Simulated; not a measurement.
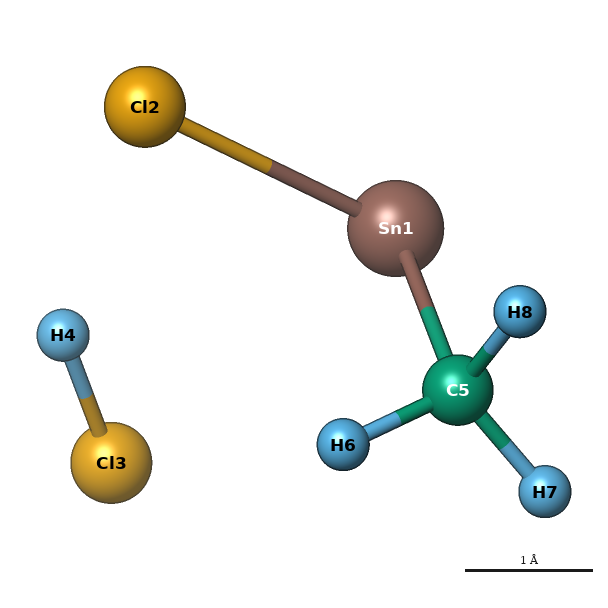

Computed geometry: PBE0-D4/def2-TZVP optimisation.

Find the hydrogen bonds (donors O, N, F, S or Cl) and give their geometry.

```
     D–H···A  D–H (Å)  H···A (Å)  angle (°)            kind
Cl3–H4···Cl2     1.32       2.15        145  intermolecular
```

Run time: the PBE0-D4/def2-TZVP run behind this (8 atoms in its input) needed 2.4 min (wall time) on 4 threads of Intel Xeon at 2.7 GHz. The host was shared, so the time is rough. The program was a development build.
